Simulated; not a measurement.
# Single-point calculation, with input and output: SiO (charge −1)

The run: single-point calculation of SiO, charge −1, multiplicity 2. Method and program: CCSD(T)/def2-TZVPP, UHF.

The geometry was optimised with r2SCAN/def2-SVP.

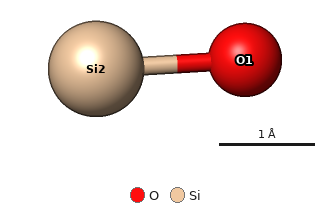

The structure as given in the input (ball-and-stick view, seen at an oblique angle; atoms are numbered from 1 in the order of the input). Bond lengths as drawn: O–Si 1.59 Å.

Input file:
```yaml
basis:
  gaussian: {orbitals: def2-TZVPP}
crystal:
  periodic: [false, false, false]
  atoms:
    - symbol: O
      position_ang: [-0.676736, 0.244521, -0.342223]
    - symbol: Si
      position_ang: [0.676736, -0.244521, 0.342223]
total_charge: -1
magnetization: {spin_polarized: true, initial_magnetization: 1}
correlation: {method: ccsd_t, frozen_orbitals: {O: 1, Si: 5}}
scf: {omitted_lower_state_checks: [cluster_reference, increment]}
```

Run on 1 thread of Arm Neoverse V2, 112 GiB of memory available, shared host.

Launch command:
```bash
dft run input.yaml --threads 1 --pin off --max-ram 3480MiB --events-out events.jsonl --progress --plain --runs-dir runs
```

The program's output:
```
Functional definition: HF
  name "HF"
  exchange = exact_x
  correlation = 0
these checks for a lower state are left out or cut short: cluster_reference, increment
453 factors; integrals over basis functions are off by at most 1.3e-3 eV
mean field evaluation 1: about -9899.1565 eV, gradient 1.0e1 eV
mean field evaluation 2: about -9899.1693 eV, gradient 1.0e1 eV
mean field evaluation 4: about -9899.9171 eV, gradient 2.1e0 eV
mean field evaluation 8: about -9899.9668 eV, gradient 2.3e-1 eV
mean field evaluation 16: about -9897.3565 eV, gradient 2.6e0 eV
mean field evaluation 32: about -9899.9705 eV, gradient 4.3e-5 eV
mean field evaluation 64: about -9899.6832 eV, gradient 2.0e0 eV
mean field -9899.97049829 eV, -363.8172053711 hartree, gradient 5.9e-6 eV, S^2 0.772923; 9 other end points of the search recorded, 0 dependent functions left out
6 core orbitals not correlated: weight in the atoms' cores, before any rotation towards them, 1.000 or more for the frozen orbitals, at most 0.000 for the correlated occupied ones
reference -9899.97049829 eV, -363.8172053711 hartree; 6, 5 occupied and 61, 62 virtual orbitals, 453 factors
second order -9.27346831 eV of doubles, -0.00000000 eV of singles
cycle   1  -8.96121967 eV  change    3.1e-1 eV  update   1.2e-1
cycle   2  -9.31541066 eV  change   -3.5e-1 eV  update   5.2e-2
cycle   3  -9.44704606 eV  change   -1.3e-1 eV  update   2.7e-2
cycle   4  -9.43776191 eV  change    9.3e-3 eV  update   8.3e-3
cycle   5  -9.43790366 eV  change   -1.4e-4 eV  update   3.7e-3
cycle   6  -9.43869073 eV  change   -7.9e-4 eV  update   1.3e-3
cycle   7  -9.43807986 eV  change    6.1e-4 eV  update   5.4e-4
cycle   8  -9.43820482 eV  change   -1.2e-4 eV  update   2.0e-4
cycle   9  -9.43824828 eV  change   -4.3e-5 eV  update   9.4e-5
cycle  10  -9.43820908 eV  change    3.9e-5 eV  update   5.0e-5
cycle  11  -9.43823012 eV  change   -2.1e-5 eV  update   2.4e-5
cycle  12  -9.43823634 eV  change   -6.2e-6 eV  update   9.4e-6
perturbative correction -0.47958825 eV, -0.0176245431 hartree
Total energy: -9909.88832287 eV, -364.1816787021 hartree
Checks for a lower state left out: cluster_reference, increment
```

Key numbers:

| quantity | value |
| --- | --- |
| outcome | converged |
| total energy | −364.181679 hartree |
| SCF energy | −363.817205 hartree |
| MP2 energy | −364.157999 hartree |
| CCSD energy | −364.164054 hartree |
| correlation energy | −0.364473 hartree |
| (T) correction | −0.017625 hartree |
| basis functions | 73 |
| T1 diagnostic | 0.028 |
| ⟨S²⟩ | 0.773 |
| SCF solution under orbital rotations | stable |
| wall time | 3.3 s |
| peak memory | 0.22 GiB |
